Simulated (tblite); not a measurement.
# CH4F2GaO− (SMILES FC[O][GaH2-][F]): GFN2-xTB

Wanted: a structure relaxation of CH4F2GaO−. Input form: a Python script.

The calculation is run with tblite 0.8.0.

6 further runs of the same task are left out: 6 set aside as unsound or not needed.

## (1) The structure to begin with

CH4F2GaO− has 9 atoms, charge -1, and is taken as a singlet. SMILES: `FC[O][GaH2-][F]`. Geometry: a GFN2-xTB relaxation, a rough one for these elements and not checked as a minimum. This is one conformer, not always the lowest. The run starts from this shape.

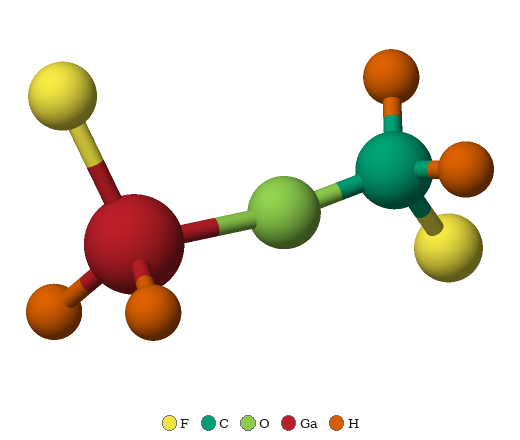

The structure, seen from a chosen angle (fluorine yellow, carbon teal, oxygen green, gallium red, hydrogen orange).

## (2) A geometry optimisation at GFN2-xTB

File start.xyz:

```xyz
9

F     -0.282680     2.242450     1.113230
C      0.149660     0.898750     1.219470
O     -0.012430     0.247010     0.083640
Ga    -0.115020    -0.900190    -1.284400
F     -0.439660    -2.525110    -0.588770
H      1.206220     0.997870     1.537040
H     -0.453590     0.502530     2.060050
H      1.274960    -0.969860    -1.982130
H     -1.327460    -0.493450    -2.158130
```

File job.py:

```python
import json
import numpy as np
from tblite.interface import Calculator
from tblite.interface import symbols_to_numbers
from scipy.optimize import minimize

symbols = list(map(str, np.loadtxt("start.xyz", skiprows=2, usecols=0, dtype=str, ndmin=1)))
numbers = np.array(symbols_to_numbers(symbols))
positions = np.loadtxt("start.xyz", skiprows=2, usecols=(1, 2, 3), ndmin=2) / 0.52917721

tb = Calculator("GFN2-xTB", numbers, positions, charge=-1, uhf=0)
tb.set("verbosity", 0)
tb.set("accuracy", 0.01)
last, frames, energies, grads = [None], [], [], []

def fun(x):
    tb.update(x.reshape(-1, 3))
    last[0] = tb.singlepoint(last[0])
    return float(last[0].get('energy')), last[0].get('gradient').ravel()

def show(x):
    e, g = fun(x)
    frames.append(x.reshape(-1, 3).tolist())
    energies.append(e)
    grads.append(g.reshape(-1, 3).tolist())
    print(f"{len(energies) - 1:4d} {e:16.9f} {np.abs(g).max():12.3e} {np.linalg.norm(g):12.3e}")

print("step      energy/Eh       max grad     grad norm")
show(positions.ravel())
opt = minimize(fun, positions.ravel(), jac=True, method="BFGS", callback=show, options={"gtol": 3e-05, "maxiter": 500})
print("converged:", opt.success, "-", opt.message)
fun(opt.x)
res = last[0]
final = opt.x.reshape(-1, 3)
print("final geometry (angstrom)")
for s, p in zip(symbols, final * 0.529177210903):
    print(f"{s:<2} {p[0]:12.6f} {p[1]:12.6f} {p[2]:12.6f}")
print(f"total energy: {res.get('energy'):.8f} Eh")
eps = np.atleast_2d(res.get("orbital-energies")) * 27.211386
occ = np.atleast_2d(res.get("orbital-occupations"))
filled = occ.sum(axis=0) if eps.shape[0] == 1 else occ[0]
homo = np.nonzero(filled > 0.5)[0].max()
print("  MO   occupation   energy/eV")
for i in range(max(0, homo - 4), min(eps.shape[1], homo + 5)):
    print(f"{i + 1:4d} {filled[i]:10.4f} {eps[0, i]:12.4f}")
mu = res.get("dipole") * 2.541746
print(f"dipole: {np.linalg.norm(mu):.4f} D, components " + " ".join(f"{c:.4f}" for c in mu))
q = res.get("charges")
print("Charges:", " ".join(f"{s}{i + 1}={c:+.4f}" for i, (s, c) in enumerate(zip(symbols, q))))
out = {k: np.asarray(res.get(k)).tolist() for k in ("energy", "gradient", "charges", "dipole", "orbital-energies", "orbital-occupations")}
out.update(symbols=symbols, positions=(positions * 0.529177210903).tolist(), final=final.tolist(), frames=frames, step_energies=energies, grads=grads, success=bool(opt.success))
json.dump(out, open("results.json", "w"))
```

Launch:

```sh
$ python job.py
```

Output:

```text
step      energy/Eh       max grad     grad norm
   0    -19.275780804    3.420e-04    7.220e-04
   1    -19.275781174    1.606e-04    3.633e-04
   2    -19.275781359    1.303e-04    2.747e-04
   3    -19.275781471    1.380e-04    2.729e-04
   4    -19.275781599    1.155e-04    2.431e-04
   5    -19.275781680    9.155e-05    2.095e-04
   6    -19.275781757    5.976e-05    2.036e-04
   7    -19.275781831    1.075e-04    2.216e-04
   8    -19.275781923    1.216e-04    2.481e-04
   9    -19.275782041    1.507e-04    2.828e-04
  10    -19.275782206    1.617e-04    3.351e-04
  11    -19.275782438    1.675e-04    4.069e-04
  12    -19.275782775    2.213e-04    4.964e-04
  13    -19.275783277    2.845e-04    6.002e-04
  14    -19.275784011    4.821e-04    7.009e-04
  15    -19.275784961    5.552e-04    7.487e-04
  16    -19.275785939    4.129e-04    7.074e-04
  17    -19.275786747    2.799e-04    6.398e-04
  18    -19.275787449    2.728e-04    6.346e-04
  19    -19.275788233    3.580e-04    7.077e-04
  20    -19.275789228    4.231e-04    8.219e-04
  21    -19.275790525    4.365e-04    9.426e-04
  22    -19.275792259    5.569e-04    1.089e-03
  23    -19.275794759    5.713e-04    1.307e-03
  24    -19.275798522    8.935e-04    1.571e-03
  25    -19.275803362    1.082e-03    1.668e-03
  26    -19.275807665    8.118e-04    1.420e-03
  27    -19.275810358    4.816e-04    1.122e-03
  28    -19.275811801    5.057e-04    1.156e-03
  29    -19.275813398    4.280e-04    9.304e-04
  30    -19.275814548    3.628e-04    7.286e-04
  31    -19.275815603    2.434e-04    6.740e-04
  32    -19.275816365    2.844e-04    6.752e-04
  33    -19.275817284    2.817e-04    5.749e-04
  34    -19.275817805    1.491e-04    4.212e-04
  35    -19.275818090    1.733e-04    3.776e-04
  36    -19.275818376    1.754e-04    4.259e-04
  37    -19.275818806    2.482e-04    5.040e-04
  38    -19.275819280    2.637e-04    4.654e-04
  39    -19.275819599    1.622e-04    3.056e-04
  40    -19.275819728    8.110e-05    2.131e-04
  41    -19.275819801    1.199e-04    2.354e-04
  42    -19.275819901    1.388e-04    2.689e-04
  43    -19.275820064    1.144e-04    2.958e-04
  44    -19.275820307    1.084e-04    3.053e-04
  45    -19.275820506    1.198e-04    3.034e-04
  46    -19.275820655    1.111e-04    2.874e-04
  47    -19.275820820    1.183e-04    2.591e-04
  48    -19.275820949    1.031e-04    2.201e-04
  49    -19.275821038    8.335e-05    1.863e-04
  50    -19.275821097    7.632e-05    1.780e-04
  51    -19.275821164    1.139e-04    1.922e-04
  52    -19.275821262    1.397e-04    2.311e-04
  53    -19.275821406    1.428e-04    2.893e-04
  54    -19.275821603    1.533e-04    3.540e-04
  55    -19.275821871    1.868e-04    4.122e-04
  56    -19.275822234    2.495e-04    4.416e-04
  57    -19.275822656    2.459e-04    4.099e-04
  58    -19.275823009    1.543e-04    3.408e-04
  59    -19.275823234    1.298e-04    3.157e-04
  60    -19.275823418    1.184e-04    3.342e-04
  61    -19.275823676    1.439e-04    3.716e-04
  62    -19.275824038    1.787e-04    3.860e-04
  63    -19.275824383    1.440e-04    3.193e-04
  64    -19.275824573    1.189e-04    2.381e-04
  65    -19.275824664    1.237e-04    2.136e-04
  66    -19.275824756    1.130e-04    2.220e-04
  67    -19.275824893    8.627e-05    2.197e-04
  68    -19.275825022    6.294e-05    1.635e-04
  69    -19.275825082    3.974e-05    9.604e-05
  70    -19.275825096    2.864e-05    6.498e-05
converged: True - Optimization terminated successfully.
final geometry (angstrom)
F     -0.432592     2.187625     1.186841
C      0.163513     0.905074     1.209435
O     -0.016062     0.267297     0.068438
Ga    -0.114861    -0.903783    -1.280472
F     -0.562396    -2.501487    -0.587903
H      1.225126     1.125162     1.441377
H     -0.312429     0.417512     2.082958
H      1.304734    -1.058049    -1.901982
H     -1.255033    -0.439350    -2.218692
total energy: -19.27582510 Eh
  MO   occupation   energy/eV
  12     2.0000      -7.7853
  13     2.0000      -7.6188
  14     2.0000      -7.4550
  15     2.0000      -7.0905
  16     2.0000      -6.3761
  17     0.0000       2.3670
  18     0.0000       2.7551
  19     0.0000       3.5321
  20     0.0000       4.0934
dipole: 5.4857 D, components 1.9490 2.9794 4.1734
Charges: F1=-0.3056 C2=+0.2872 O3=-0.3616 Ga4=-0.0855 F5=-0.3261 H6=-0.0025 H7=+0.0020 H8=-0.1096 H9=-0.0984
```

Run time: 0.83 s. Hardware: 1 thread of Arm Neoverse V1, shared host; peak memory 0.083 GiB.

Step by step:

```tsv
step	energy from the first frame kept (eV)	largest force (eV/Å)
0	0.0000	0.0237
3	0.0000	0.0089
6	0.0000	0.0042
9	0.0000	0.0089
12	-0.0001	0.0129
15	-0.0001	0.0305
18	-0.0002	0.0146
21	-0.0003	0.0273
24	-0.0005	0.0473
27	-0.0008	0.0264
30	-0.0009	0.0204
33	-0.0010	0.0175
36	-0.0010	0.0098
39	-0.0011	0.0088
42	-0.0011	0.0089
45	-0.0011	0.0079
48	-0.0011	0.0056
51	-0.0011	0.0061
54	-0.0011	0.0121
57	-0.0011	0.0127
60	-0.0012	0.0077
63	-0.0012	0.0081
66	-0.0012	0.0061
69	-0.0012	0.0020
70	-0.0012	0.0019
```

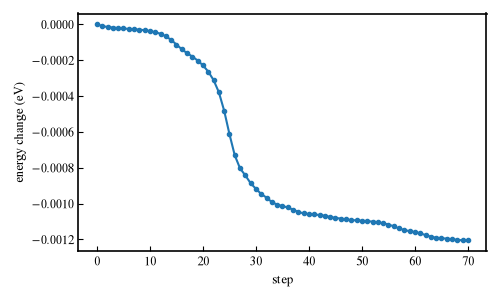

Energy along the run.

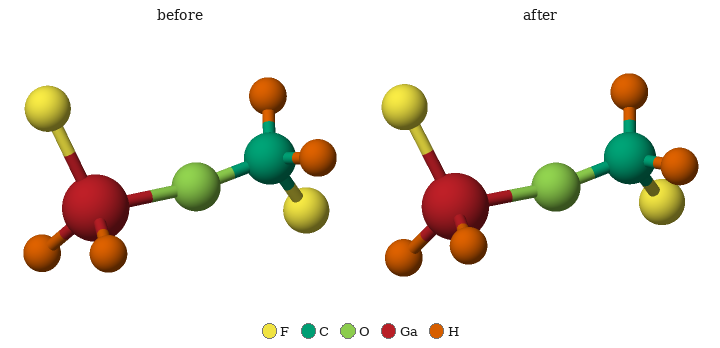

Before and after, at one scale.

After the run. Bond lengths: F1–C2 1.414 Å, C2–O3 1.319 Å, O3–Ga4 1.789 Å, Ga4–F5 1.798 Å, C2–H6 1.109 Å, C2–H7 1.108 Å, Ga4–H8 1.557 Å, Ga4–H9 1.548 Å. Some angles: F1–C2–O3 111.5°, C2–O3–Ga4 167.4°, O3–Ga4–F5 107.8°, F1–C2–H6 103.1°, F1–C2–H7 103.3°, O3–C2–H6 114.0°, O3–C2–H7 114.2°, O3–Ga4–H8 108.4°, O3–Ga4–H9 107.5°, F5–Ga4–H8 107.0°.

## (3) What came out

Level: GFN2-xTB.

| quantity | value |
| --- | --- |
| total energy at the end | -19.27583 Eh |
| HOMO energy | -6.38 eV |
| LUMO energy | 2.37 eV |
| HOMO–LUMO gap | 8.74 eV |

What this shows: At the final geometry: Bond lengths: F1–C2 1.414 Å, C2–O3 1.319 Å, O3–Ga4 1.789 Å, Ga4–F5 1.798 Å, C2–H6 1.109 Å, C2–H7 1.108 Å, Ga4–H8 1.557 Å, Ga4–H9 1.548 Å. Some angles: F1–C2–O3 111.5°, C2–O3–Ga4 167.4°, O3–Ga4–F5 107.8°, F1–C2–H6 103.1°, F1–C2–H7 103.3°, O3–C2–H6 114.0°, O3–C2–H7 114.2°, O3–Ga4–H8 108.4°, O3–Ga4–H9 107.5°, F5–Ga4–H8 107.0°. The optimisation took 70 steps and changed the energy by -0.001 eV. Mulliken charges run from -0.36 on O3 to +0.29 on C2.
